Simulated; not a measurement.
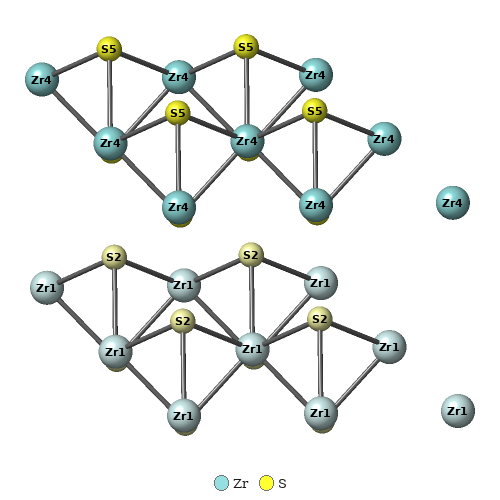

Two computed energy maps of cells of ZrS₂. The picture above is the structure of the first map (first grid point; the lower layer is drawn fainter).

Map 1

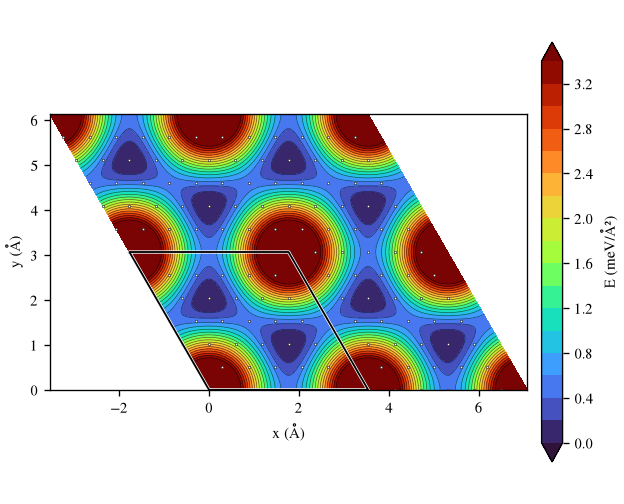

A bilayer of two ZrS₂ sheets of the 1H type (6 atoms in the cell). The upper layer of a bilayer is slid over the lower one; relaxed at each slide: nothing; the origin of the map has S6 above S2; the distance between the facing planes is held at 3.29 Å. Places are given modulo a cell vector. The map is drawn in real space over the plane of the slide. The grid has 6 × 6 points; 7 points were computed and 29 follow by symmetry. All energies are given in meV/Å² relative to the lowest grid point. At a held distance the lowest stacking need not be the one that binds best once the distance relaxes. Level of theory: DFT PBE+D3(BJ), scalar-relativistic, plane waves, PAW. Settings: cutoff 420 eV, k-mesh 9×9×1, gaussian smearing 0.05 eV, no spin polarisation.

In the figure: filled contours, dots at the grid points, the outline of one cell of the 2 × 2 shown, one colour for all values above the top of the scale. Between grid points the surface is interpolated.

Map 2

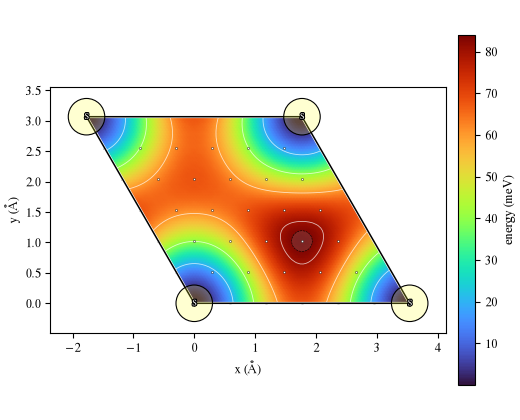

Cu on a two-dimensional sheet of ZrS₂ of the 1H type (12 atoms of substrate and one adsorbate in a 2 × 2 cell). Cu is moved over the surface cell at a fixed height above a rigid substrate; the origin of the map has the adsorbate above S5; the height is held at 3.30 Å. Places are given modulo a cell vector. The map is drawn in real space over the plane of the surface. The scan uses a 6 × 6 grid; 10 points were computed and 26 follow by symmetry. Places are given in fractions of the 1 × 1 surface cell. All energies are given in meV relative to the lowest grid point. At a fixed height the lowest place need not be the adsorption site. Method: DFT PBE+D3(BJ), scalar-relativistic, plane waves, PAW. Settings: cutoff 420 eV, k-mesh 6×6×1, gaussian smearing 0.05 eV, spin-polarised.

Drawn: a smooth colour map with a few white contour lines, dots at the grid points, labelled circles for the atoms of the top layer and small ones for the second layer, the outline of one cell of the plane. Between grid points the surface is interpolated.

Q: What does each map show?

A: Map 1: The lowest grid point is at (2/6, 4/6) of the cell vectors; the map holds 2 wells of about this depth. The highest grid point, (0/6, 0/6) of the cell vectors, lies 5.03 meV/Å² above the lowest. On the interpolated surface the easiest way out of the lowest well to a well of about the same depth near (4/6, 2/6) of the cell vectors passes a barrier of about 0.5 meV/Å². Facing atoms of the upper layer at the lowest point: S above a hollow, the Zr behind them above S; at the highest: S above S, the Zr behind them above Zr.
Map 2: The lowest grid point is at the top site over a surface S atom, (0/6, 0/6) of the cell vectors. The highest grid point, a threefold hollow over a second-layer Zr atom, (4/6, 2/6) of the cell vectors, lies 84 meV above the lowest. On the interpolated surface the easiest way out of the lowest well to its copy in the next cell or period passes a barrier of about 66 meV. At the lowest point the adsorbate has 1 S at 3.30 Å as nearest neighbours, at the highest 3 S at 3.88 Å.

PAW datasets: the set soft_1.

Time and hardware: of two timed runs behind this (inputs of 6 to 13 atoms), the shorter needed 2.8 min of wall time and the longer 14 min, on 1 to 2 threads of AMD EPYC 9R45 (Zen 5) or Intel Xeon Platinum 8488C (Sapphire Rapids). Launch command of the longer: `dft run input.yaml --threads 2 --pin off --max-ram 6144MiB --backend cpu --events-out ev --progress --plain --runs-dir out`. The hosts were shared with other jobs. The program was a development build.
